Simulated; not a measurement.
## Lattice dynamics of SbAs (model cell, started as zinc blende)

Aim: the vibrations of SbAs (model cell, started as zinc blende), their spectra, and whether the structure is stable.

Calculated with an electronic-structure code; DFT PBEsol, scalar-relativistic, plane waves, PAW.

The structure was built from a prototype and need not be the compound's stable phase.

### 1. Set-up

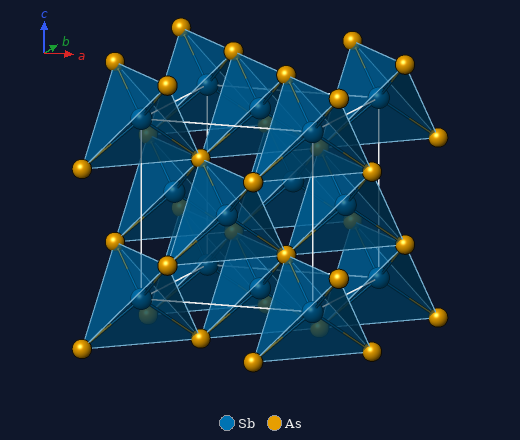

The starting structure, seen slightly off an axis (antimony blue, arsenic orange). This picture shows the conventional cell, with its axes. Some periodic images of atoms are drawn too.

### 2. Bringing the structure to rest

The cell and atoms are relaxed, since residual forces and stress would shift the frequencies.

The input, input.yaml:

```yaml
crystal:
  lattice:
    - [0.0, 3.09344, 3.09344]
    - [3.09344, 0.0, 3.09344]
    - [3.09344, 3.09344, 0.0]
  atoms:
    - { symbol: Sb, position: [0.0, 0.0, 0.0] }
    - { symbol: As, position: [0.25, 0.25, 0.25] }
kpoints:
  mp_grid: { grid: [12, 12, 12] }
hamiltonian:
  xc: pbesol
scf:
  occupations: { method: gaussian, width: 0.1 }
output:
  forces: true
  stress: true
  eigenvalues: true
  write_density: true
  write_potential: true
  elf: true
  volumetric_format: npy
relax:
  adjacent_minimum: "off"
  f_tol: 0.005
  max_steps: 80
  cell: { stress_tol: 0.05 }
```

The run is started by

```
dft run input.yaml --threads 4 --pin off --max-ram 7168MiB --backend cpu --events-out ev --progress --plain --runs-dir out
```

Numbers of over 12 decimals in the logs are rounded to 6 here.

Log:

```text
Engine: dft, aarch64-unknown-linux-gnu
Pseudopotentials: kind: paw
Pseudopotential: Sb, paw, valence charge 15, recommended cutoff 420 eV (normal), Sb.paw
Pseudopotential: As, paw, valence charge 15, recommended cutoff 420 eV (normal), As.paw
Functional definition: PBEsol
  exchange = pbesol_x
  correlation = pbesol_c
Crystal: 2 atoms, lattice volume = 59.205 Å³
Basis set: ecut = 420 eV, 1139 PW (Γ), exchange–correlation on 60×60×60 points (8 copies of the dense FFT grid, shifted against one another)
Bands: 19, of which v1, the nominal top of the filled ones, is band 15 counted from 1 (14 counted from 0)
Symmetry: 24 space group operations
Space group: F-43m (ITA 216), of the structure as read, at distance tolerance 3.9e-5 Å
k-points: 72 of 1728 (time reversal used)
Non-local potential: Sb, projectors of the file, l = 0: 2, l = 1: 2, l = 2: 2, l = 3: 2
Non-local potential: As, projectors of the file, l = 0: 2, l = 1: 2, l = 2: 3, l = 3: 1
PAW form: soft (Blöchl's): semilocal exchange-correlation on the pseudo side does not see the compensation charge
PAW frozen core: Sb, regenerated for the run's functional, and the local potential with it (the file was generated under x = pbe(κ = 0.804, μ = 0.219515), c = pbe(β = 0.066725))
PAW frozen core: As, regenerated for the run's functional, and the local potential with it (the file was generated under x = pbe(κ = 0.804, μ = 0.219515), c = pbe(β = 0.066725))
PAW one-centre angular grid: Sb, 590 points (default); XC on 64 Gauss nodes
PAW one-centre angular grid: As, 590 points (default); XC on 64 Gauss nodes
Initial density: superposition of atomic densities (neutral atoms: chi_scale 0, normalization atom), corrected by the library's trained network
Initial wavefunctions: pseudopotential atomic-orbital guess
Functional: x = pbesol(κ = 0.804, μ = 0.123457), c = pbesol(β = 0.046)
SCF iter   1: F=—  HF=-11220.253454 eV  |F-HF|=—  |Δ(HF+E_count)|=         —  Δρ=2.27e-3  dr2=4.23e-3  ethr=1.77e-3  ⟨swp⟩=5.7  Hψ=6784  notcnv=0
preconditioner: auto → none  [insulator: Δε(μ)=0.132 eV  Ē_g=9.260 eV  σ=0.100 eV  W_gap=0.63  n_scr=14 (ndim 8)  ℏωp=15.3 eV  f_vac=0.056  D(μ)=0.38/eV (n_scr^D=0)  ε∞_Penn≈3.7]
SCF iter   2: F=—  HF=-11220.251199 eV  |F-HF|=—  |Δ(HF+E_count)|=   2.26e-3  Δρ=1.07e-3  dr2=5.57e-4  ethr=1.41e-5  ⟨swp⟩=2.5  Hψ=2636  notcnv=0
SCF iter   3: F=—  HF=-11220.251132 eV  |F-HF|=—  |Δ(HF+E_count)|=   6.63e-5  Δρ=4.23e-4  dr2=1.13e-4  ethr=1.86e-6  ⟨swp⟩=2.0  Hψ=2093  notcnv=0
SCF iter   4: F=—  HF=-11220.251137 eV  |F-HF|=—  |Δ(HF+E_count)|=   4.27e-6  Δρ=1.59e-4  dr2=6.95e-6  ethr=3.78e-7  ⟨swp⟩=2.8  Hψ=2335  notcnv=0
SCF iter   5: F=—  HF=-11220.251141 eV  |F-HF|=—  |Δ(HF+E_count)|=   4.67e-6  Δρ=4.15e-5  dr2=7.50e-7  ethr=2.32e-8  ⟨swp⟩=2.0  Hψ=2453  notcnv=0
SCF iter   6: F=-11220.251140 eV  HF=-11220.251140 eV  |F-HF|=1.22e-7  |Δ(HF+E_count)|=   9.71e-7  Δρ=1.33e-5  dr2=8.67e-8  ethr=3.33e-10  ⟨swp⟩=9.9  Hψ=10903  notcnv=0
SCF 1 converged in 6 iterations: F = -11220.251140 eV  dr2 = 8.67e-8
  Residual-converged pass: ⟨swp⟩=1.0  Hψ=1658  notcnv=0  max |occ|·‖R‖ = 7.0e-9 eV (tolerance 1.0e-8 eV)  dr2=8.67e-8  dr2_onsite=7.12e-8  max |Δocc| = 4.9e-11
  greatest PAW one-centre occupation: 0.999 electrons in one spin orbital (limit 2), on the As atom at site 1 (counted from 0), in its partial waves of l = 2
relax step   1: F+E_penalty+E_count = -11220.25114019 eV  Δ(F+E_penalty+E_count) = +0.000e0 eV  max|allowed force component| = 6.661e-16 eV/Å  Δτ_max = 0.0000 Å  P = +6.097 GPa  Ω = 59.205 Å³  (6 SCF iters, dr2 threshold 1.00e-7 eV, accepted)
Crystal: 2 atoms, lattice volume = 68.298 Å³
Basis set: ecut = 420 eV, 1363 PW (Γ), exchange–correlation on 60×60×60 points (8 copies of the dense FFT grid, shifted against one another)
Initial density: handed on by an earlier stage of this run
Initial wavefunctions: those handed on with the density
iter 1 solved again at ethr=2.01e-5 eV; its pass at ethr=3.10e-3 eV (dr2=6.03e-3 eV) is discarded
SCF iter   1: F=—  HF=-11220.368427 eV  |F-HF|=—  |Δ(HF+E_count)|=         —  Δρ=2.45e-3  dr2=6.20e-3  ethr=2.01e-5  ⟨swp⟩=1.7  Hψ=9620  notcnv=0
preconditioner: auto → Kerker (q_TF=auto, 2.379 Å⁻¹)  [metal: Δε(μ)=0.015 eV  Ē_g=8.626 eV  σ=0.100 eV  W_gap=0.08  n_scr=14 (ndim 8)  ℏωp=14.2 eV  f_vac=0.119  D(μ)=0.83/eV (n_scr^D=0)]
SCF iter   2: F=—  HF=-11220.367831 eV  |F-HF|=—  |Δ(HF+E_count)|=   5.97e-4  Δρ=1.53e-3  dr2=2.43e-3  ethr=2.01e-5  ⟨swp⟩=1.2  Hψ=1533  notcnv=0
SCF iter   3: F=—  HF=-11220.367528 eV  |F-HF|=—  |Δ(HF+E_count)|=   3.03e-4  Δρ=4.53e-4  dr2=3.42e-4  ethr=8.10e-6  ⟨swp⟩=2.0  Hψ=2129  notcnv=0
SCF iter   4: F=—  HF=-11220.367392 eV  |F-HF|=—  |Δ(HF+E_count)|=   1.36e-4  Δρ=2.37e-4  dr2=9.41e-5  ethr=1.14e-6  ⟨swp⟩=2.0  Hψ=2453  notcnv=0
SCF iter   5: F=—  HF=-11220.367403 eV  |F-HF|=—  |Δ(HF+E_count)|=   1.10e-5  Δρ=8.91e-5  dr2=1.10e-5  ethr=3.14e-7  ⟨swp⟩=2.0  Hψ=1635  notcnv=0
SCF iter   6: F=—  HF=-11220.367412 eV  |F-HF|=—  |Δ(HF+E_count)|=   9.14e-6  Δρ=3.97e-5  dr2=1.52e-6  ethr=3.66e-8  ⟨swp⟩=2.0  Hψ=1736  notcnv=0
SCF iter   7: F=-11220.367413 eV  HF=-11220.367413 eV  |F-HF|=1.08e-7  |Δ(HF+E_count)|=   8.60e-7  Δρ=7.07e-6  dr2=4.77e-8  ethr=6.67e-10  ⟨swp⟩=7.5  Hψ=10105  notcnv=0
SCF 2 converged in 7 iterations: F = -11220.367413 eV  dr2 = 4.77e-8
relax step   2: F+E_penalty+E_count = -11220.36741289 eV  Δ(F+E_penalty+E_count) = -1.163e-1 eV  max|allowed force component| = 4.071e-16 eV/Å  Δτ_max = 0.0000 Å  P = -1.122 GPa  Ω = 68.298 Å³  energy of the carried Pulay correction = -1.533e-3 eV  (7 SCF iters, dr2 threshold 2.00e-7 eV, accepted)
Crystal: 2 atoms, lattice volume = 66.707 Å³
Basis set: ecut = 420 eV, 1291 PW (Γ), exchange–correlation on 60×60×60 points (8 copies of the dense FFT grid, shifted against one another)
iter 1 solved again at ethr=5.51e-7 eV; its pass at ethr=3.10e-3 eV (dr2=1.65e-4 eV) is discarded
SCF iter   1: F=—  HF=-11220.374182 eV  |F-HF|=—  |Δ(HF+E_count)|=         —  Δρ=3.86e-4  dr2=1.60e-4  ethr=5.51e-7  ⟨swp⟩=2.6  Hψ=9124  notcnv=0
preconditioner: auto → Kerker (q_TF=auto, 2.388 Å⁻¹)  [metal: Δε(μ)=0.115 eV  Ē_g=8.751 eV  σ=0.100 eV  W_gap=0.49  n_scr=14 (ndim 8)  ℏωp=14.4 eV  f_vac=0.102  D(μ)=0.85/eV (n_scr^D=0)]
SCF iter   2: F=—  HF=-11220.374163 eV  |F-HF|=—  |Δ(HF+E_count)|=   1.92e-5  Δρ=2.39e-4  dr2=6.23e-5  ethr=5.34e-7  ⟨swp⟩=1.1  Hψ=1464  notcnv=0
SCF iter   3: F=—  HF=-11220.374153 eV  |F-HF|=—  |Δ(HF+E_count)|=   9.39e-6  Δρ=7.60e-5  dr2=9.48e-6  ethr=2.08e-7  ⟨swp⟩=2.0  Hψ=2165  notcnv=0
SCF iter   4: F=—  HF=-11220.374149 eV  |F-HF|=—  |Δ(HF+E_count)|=   4.59e-6  Δρ=4.02e-5  dr2=2.40e-6  ethr=3.16e-8  ⟨swp⟩=2.0  Hψ=2454  notcnv=0
SCF iter   5: F=—  HF=-11220.374149 eV  |F-HF|=—  |Δ(HF+E_count)|=   1.91e-7  Δρ=1.43e-5  dr2=2.31e-7  ethr=8.00e-9  ⟨swp⟩=2.0  Hψ=1654  notcnv=0
SCF iter   6: F=-11220.374149 eV  HF=-11220.374149 eV  |F-HF|=2.84e-10  |Δ(HF+E_count)|=   1.79e-7  Δρ=7.51e-6  dr2=3.56e-8  ethr=6.67e-10  ⟨swp⟩=10.0  Hψ=10986  notcnv=0
SCF 3 converged in 6 iterations: F = -11220.374149 eV  dr2 = 3.56e-8
relax step   3: F+E_penalty+E_count = -11220.37414897 eV  Δ(F+E_penalty+E_count) = -6.736e-3 eV  max|allowed force component| = 5.274e-16 eV/Å  Δτ_max = 0.0000 Å  P = -0.169 GPa  Ω = 66.707 Å³  energy of the carried Pulay correction = -1.281e-3 eV  (6 SCF iters, dr2 threshold 2.00e-7 eV, accepted)
[...]
relax step   4: F+E_penalty+E_count = -11220.37433319 eV  Δ(F+E_penalty+E_count) = -1.842e-4 eV  max|allowed force component| = 4.533e-16 eV/Å  Δτ_max = 0.0000 Å  P = +0.005 GPa  Ω = 66.433 Å³  energy of the carried Pulay correction = -1.236e-3 eV  (4 SCF iters, dr2 threshold 7.11e-8 eV, accepted)
Basis set: ecut = 420 eV, 1291 PW (Γ), exchange–correlation on 64×64×64 points (8 copies of the dense FFT grid, shifted against one another)
Initial wavefunctions: pseudopotential atomic-orbital guess (no wavefunctions were taken with the density)
iter 1 solved again at ethr=1.59e-7 eV; its pass at ethr=3.10e-3 eV (dr2=4.77e-5 eV) is discarded
SCF iter   1: F=—  HF=-11220.375442 eV  |F-HF|=—  |Δ(HF+E_count)|=         —  Δρ=8.96e-5  dr2=6.35e-7  ethr=1.59e-7  ⟨swp⟩=2.9  Hψ=10002  notcnv=0
preconditioner: auto → none  [insulator: Δε(μ)=0.114 eV  Ē_g=8.766 eV  σ=0.100 eV  W_gap=0.50  n_scr=14 (ndim 8)  ℏωp=14.4 eV  f_vac=0.104  D(μ)=0.87/eV (n_scr^D=0)  ε∞_Penn≈3.7]
SCF iter   2: F=—  HF=-11220.375452 eV  |F-HF|=—  |Δ(HF+E_count)|=   1.03e-5  Δρ=4.59e-5  dr2=2.04e-7  ethr=2.12e-9  ⟨swp⟩=2.0  Hψ=2453  notcnv=0
SCF iter   3: F=—  HF=-11220.375455 eV  |F-HF|=—  |Δ(HF+E_count)|=   2.90e-6  Δρ=1.42e-5  dr2=3.30e-8  ethr=6.80e-10  ⟨swp⟩=2.0  Hψ=1735  notcnv=0
SCF iter   4: F=—  HF=-11220.375455 eV  |F-HF|=—  |Δ(HF+E_count)|=   2.79e-7  Δρ=4.10e-6  dr2=1.82e-8  ethr=1.10e-10  ⟨swp⟩=2.0  Hψ=2456  notcnv=0
SCF iter   5: F=—  HF=-11220.375455 eV  |F-HF|=—  |Δ(HF+E_count)|=   5.05e-9  Δρ=9.36e-7  dr2=2.52e-10  ethr=6.07e-11  ⟨swp⟩=2.0  Hψ=1644  notcnv=0
SCF iter   6: F=-11220.375455 eV  HF=-11220.375455 eV  |F-HF|=3.64e-12  |Δ(HF+E_count)|=  3.49e-10  Δρ=1.23e-7  dr2=3.76e-12  ethr=1.00e-12  ⟨swp⟩=4.3  Hψ=6614  notcnv=0
SCF 5 converged in 6 iterations: F = -11220.375455 eV  dr2 = 3.76e-12
relax step   5: F+E_penalty+E_count = -11220.37545539 eV  Δ(F+E_penalty+E_count) = -1.122e-3 eV  max|allowed force component| = 3.886e-16 eV/Å  Δτ_max = 0.0000 Å  P = +0.003 GPa  Ω = 66.433 Å³  stress off target by 3.46e-3 GPa  SCF on the basis re-selected at this cell (its energy is not comparable with the rows above)  (6 SCF iters)
basis re-selected at this cell: Δ(F+E_penalty+E_count) = -1.122e-3 eV, ΔP = -0.002 GPa vs the last step (what re-selecting the basis moved, of the pressure what is left beyond the Pulay correction that the steps carried, after the strain that the cell walked since its last selection, with what the two solves' SCF thresholds leave and, on support functions, any second-order correction that the steps lacked; it is no measure of the basis error at this ecutwfc). The dense FFT grid was sized anew with the basis: this SCF ran on 32×32×32 points, the steps before it on 30×30×30, so part of this shift can come from that change (see relax.cell in the input reference). [rest of the remark cut]
SCF converged after 6 iterations
Free energy (F): -11220.375455 eV
Harris-Foulkes:  -11220.375455 eV  (|F-HF|=3.64e-12)
Internal energy: -11220.371098 eV  (E = F + TS)
E sigma→0 (E₀):  -11220.373277 eV
Entropy (-TS):   -0.004358 eV (-2.179 meV/atom)
Fermi energy:    6.872507 eV
--- Per-component energies (eV) ---
  E_band       = -499.179708
  E_kinetic    = 308.671764
  E_local      = -3940.427686  (includes V_loc(G=0)·N_el)
  E_nonlocal   = -305.430667
  E_hartree    = 1935.917092
  E_xc         = -215.230461
  E_vxc        = -174.435487  (∫ρ·V_xc dr)
  E_paw        = -6290.503560  (= ΣΔE_a)
  E_vpaw       = -259.391807  (= ΣTr[D̂ρ^β])
  E_aug_tail   = 0.000006  (compensation charges beyond the density's cutoff)
  E_ewald      = -2714.665872
  E_core_change = 1.298286  (= ΣΔE_core)
  E_smearing   = -0.004358  (= −TS)
  E_closure    = 0.000000  (closes the sum)
  Σ components = -11220.375455   (vs F -11220.375455, Δ=0.00e0)
--- Forces (eV/Å), atoms counted from 1 ---
  atom   1  Sb    -0.00000000     0.00000000     0.00000000
  atom   2  As     0.00000000    -0.00000000    -0.00000000
  max |Σ_I F_I| component: 4.81e-16 eV/Å
--- Stress (GPa, compression-positive) ---
        0.003455      -0.000000      -0.000000
       -0.000000       0.003455       0.000000
       -0.000000       0.000000       0.003455
  P = ⅓ Tr σ = 0.0035 GPa (0.035 kbar)
--- Band table (eV; the first three rows and the last of 72) ---
  k-point 0: bands = [... 11 lower, 1.4509, 4.9215, 4.9215, 4.9215, 7.5591, 7.5591, 7.5591, 11.2248]
  k-point 1: bands = [... 11 lower, 1.1838, 4.8341, 4.8341, 4.9609, 7.6760, 7.6861, 7.6861, 11.5290]
  k-point 2: bands = [... 11 lower, 0.5390, 4.6288, 4.6288, 4.9379, 7.9875, 7.9875, 8.1277, 12.2326]
  k-point 71: bands = [... 11 lower, -2.6614, 2.6495, 2.6705, 7.8228, 7.9876, 9.3386, 10.1104, 13.1648]
--- Relaxed structure (4 steps of the walk, 4 accepted, 1 SCFs on fresh bases) ---
  F+E_penalty+E_count = -11220.37545539 eV   max|allowed force component| = 3.886e-16 eV/Å   (the final SCF, on the basis selected at the relaxed cell)
  cell:  # Å, volume = 66.4333 Å³
    - [0, 3.214539, 3.214539]
    - [3.214539, 0, 3.214539]
    - [3.214539, 3.214539, 0]
  atoms:
    - { symbol: Sb, position: [0, 0, 0] }
    - { symbol: As, position: [0.25, 0.25, 0.25] }
```

Run time: 9.4 s. Hardware: 4 threads of Arm Neoverse V2, shared host; peak memory 0.46 GiB; 36 s of CPU time.

The steps of the relaxation:

| step | energy less that of the first step (eV) | largest force component (eV/Å) | pressure (GPa) | volume (Å³) |
| --- | --- | --- | --- | --- |
| 1 | 0.0000 | 0.0000 | 6.10 | 59.20 |
| 2 | -0.1163 | 0.0000 | -1.12 | 68.30 |
| 3 | -0.1230 | 0.0000 | -0.17 | 66.71 |
| 4 | -0.1232 | 0.0000 | 0.01 | 66.43 |
| 5* | -0.1243 | 0.0000 | 0.00 | 66.43 |

Relaxation steps marked * repeat the geometry before them on a plane-wave basis chosen anew for their cell, so energy and pressure can jump there.

Forces are held to the 24 operations that the run works with; a distortion that breaks them can't arise in this run.

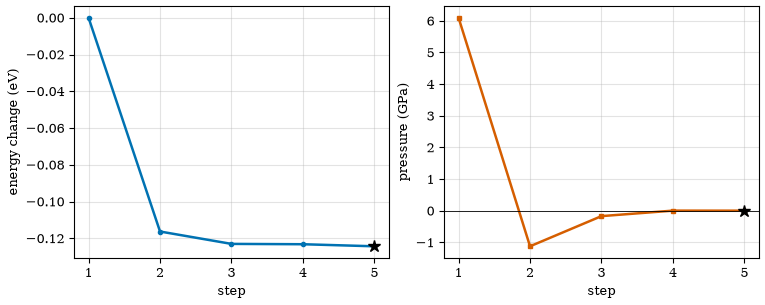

Energy and pressure along the relaxation. Stars mark steps on a basis chosen anew.

```csv
"conventional cell, symmetrised",before,after,change
a (Å),6.187,6.429,+3.9 %
b (Å),6.187,6.429,+3.9 %
c (Å),6.187,6.429,+3.9 %
volume (Å³/atom),29.60,33.22,+12.2 %
```

The relaxed structure:

```xyz
2
Lattice="0.0000 3.2145 3.2145 3.2145 0.0000 3.2145 3.2145 3.2145 0.0000" Properties=species:S:1:pos:R:3 pbc="T T T"
Sb    0.0000    0.0000    0.0000
As    1.6073    1.6073    1.6073
```

This step gave:

| Item | Value |
| --- | --- |
| pressure | 0.003455 GPa |
| volume per atom | 33.22 Å³ |
| gap on the k-mesh | 0 eV |

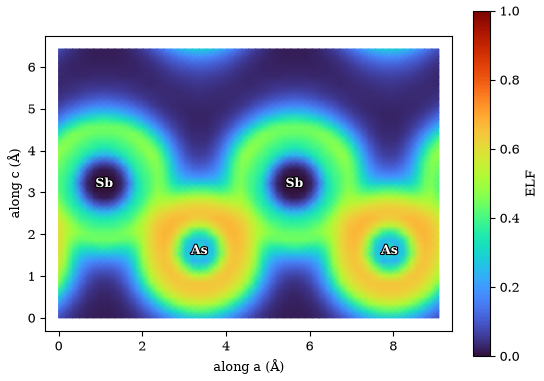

ELF in the ac plane of a cell with a along [110], b along [-110] and c along [001] of the cube at fractional y = 0.500, with atoms of Sb and As within 0.2 Å of it. It is the smooth field of the valence electrons, not physical close to the nuclei. The map starts off the cell's origin, so that atoms lie inside it.

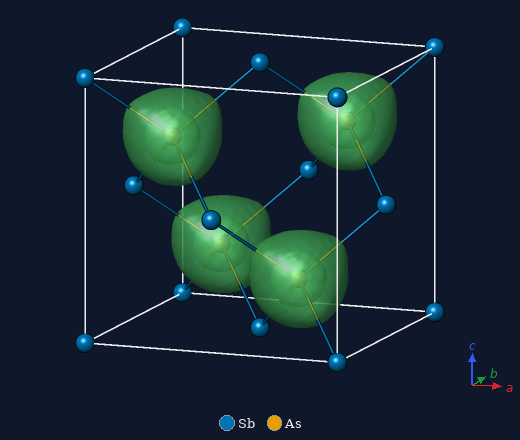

Surface of ELF = 0.59. Bonds to atoms that aren't drawn are left out.

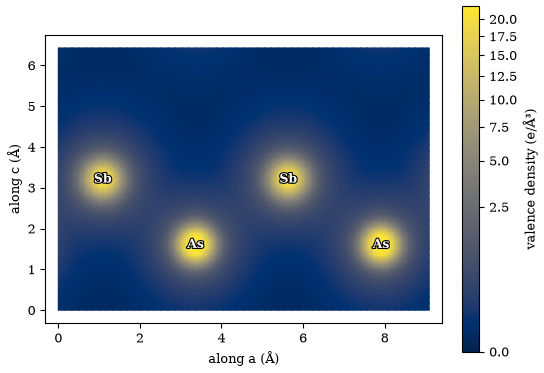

Valence density in the ac plane of a cell with a along [110], b along [-110] and c along [001] of the cube at fractional y = 0.500, with atoms of Sb and As within 0.2 Å of it. It is the smooth field of the valence electrons, not physical close to the nuclei. The map starts off the cell's origin, so that atoms lie inside it. The colour scale is stretched toward low values.

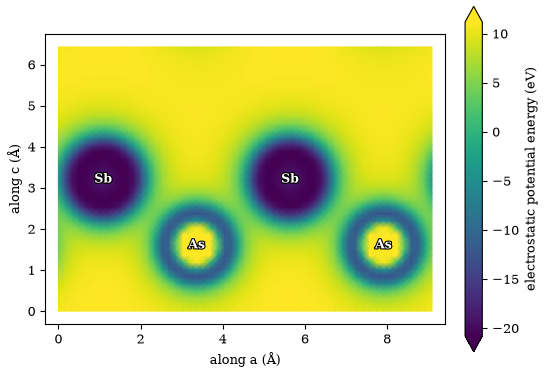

Electrostatic potential energy in the ac plane of a cell with a along [110], b along [-110] and c along [001] of the cube at fractional y = 0.500, with atoms of Sb and As within 0.2 Å of it. With pseudopotentials it is smooth inside the atoms' cores, unlike the true potential. The map starts off the cell's origin, so that atoms lie inside it.

In this step the volume went from 29.60 to 33.22 Å³/atom.

### 3. Relaxation

The relaxation is repeated from its end on the same settings, as a check that it has come to rest.

input.yaml, the sections that differ from step 2:

```yaml
crystal:
  lattice:
    - [0.0, 3.2145385099, 3.2145385099]
    - [3.2145385099, 0.0, 3.2145385099]
    - [3.2145385099, 3.2145385099, 0.0]
  atoms:
    - { symbol: Sb, position: [0.0, 0.0, 0.0] }
    - { symbol: As, position: [0.25, 0.25, 0.25] }
output:
  forces: true
  stress: true
  eigenvalues: true
# kpoints, hamiltonian, scf, relax: as in step 2
```

Log:

```text
[...]
Crystal: 2 atoms, lattice volume = 66.433 Å³
Basis set: ecut = 420 eV, 1291 PW (Γ), exchange–correlation on 64×64×64 points (8 copies of the dense FFT grid, shifted against one another)
Bands: 19, of which v1, the nominal top of the filled ones, is band 15 counted from 1 (14 counted from 0)
Symmetry: 24 space group operations
[...]
k-points: 72 of 1728 (time reversal used)
[...]
k-point 71: bands = [... 11 lower, -2.6614, 2.6495, 2.6705, 7.8228, 7.9876, 9.3386, 10.1104, 13.1648]
--- Relaxed structure (1 steps of the walk, 1 accepted, 1 SCFs on fresh bases) ---
[...]
cell:  # Å, volume = 66.4333 Å³
    - [0.0, 3.2145385099, 3.2145385099]
    - [3.2145385099, 0.0, 3.2145385099]
    - [3.2145385099, 3.2145385099, 0.0]
  atoms:
    - { symbol: Sb, position: [0.0, 0.0, 0.0] }
    - { symbol: As, position: [0.25, 0.25, 0.25] }
[key lines of the parts left out:]
SCF converged after 5 iterations
Free energy (F): -11220.375455 eV
Fermi energy:    6.872507 eV
P = ⅓ Tr σ = 0.0035 GPa (0.035 kbar)
```

The job ended after 4.1 s (4 threads; peak memory 0.45 GiB).

Little changed from the start: no atom moved by 0.005 Å and no cell edge by 0.1 %.

This step gave:

* pressure: 0.003456 GPa

In this step the volume went from 33.22 to 33.22 Å³/atom.

### 4. Relaxing to small forces for the phonons

Phonons need a cell at rest on their own settings, so the relaxation is repeated with tight tolerances on forces and stress on the k mesh and occupations of the first response run.

input.yaml, the sections that differ from step 3:

```yaml
scf:
  occupations: { method: methfessel_paxton, width: 0.2 }
relax:
  adjacent_minimum: "off"
  f_tol: 0.001
  max_steps: 60
  cell: { stress_tol: 0.01 }
# crystal, kpoints, hamiltonian, output: as in step 3
```

Log:

```text
[...]
Crystal: 2 atoms, lattice volume = 66.433 Å³
Basis set: ecut = 420 eV, 1291 PW (Γ), exchange–correlation on 64×64×64 points (8 copies of the dense FFT grid, shifted against one another)
Bands: 19, of which v1, the nominal top of the filled ones, is band 15 counted from 1 (14 counted from 0)
Symmetry: 24 space group operations
[...]
k-points: 72 of 1728 (time reversal used)
[...]
k-point 71: bands = [... 11 lower, -2.6560, 2.6533, 2.6742, 7.8304, 7.9965, 9.3453, 10.1181, 13.1740]
--- Relaxed structure (3 steps of the walk, 3 accepted, 1 SCFs on fresh bases) ---
[...]
cell:  # Å, volume = 66.3896 Å³
    - [0, 3.213834, 3.213834]
    - [3.213834, 0, 3.213834]
    - [3.213834, 3.213834, 0]
  atoms:
    - { symbol: Sb, position: [0, 0, 0] }
    - { symbol: As, position: [0.25, 0.25, 0.25] }
[key lines of the parts left out:]
SCF converged after 7 iterations
Free energy (F): -11220.372850 eV
Fermi energy:    6.865269 eV
P = ⅓ Tr σ = 0.0000 GPa (0.000 kbar)
```

Run time: 7.7 s. Hardware: 4 threads; peak memory 0.46 GiB.

Little changed from the start: no atom moved by 0.005 Å and no cell edge by 0.1 %.

This step gave:

```yaml
pressure: 1.50e-5 GPa
volume_per_atom: 33.19 Å³
```

The forces vanish by symmetry and the pressure is 0.000 GPa, within the tolerances set. The cell now holds 33.19 Å³/atom.

[end of part 1 of 2]

[Logs are printed without paths, hosts, clocks, repeated set-up lines and the standing remarks that a program may print on its own settings, such as how far it seeks lower states.]

[Hosts, paths, dates, database ids (printed as entryN), source tags and the programs' standing remarks are cut or masked in the printed files.]
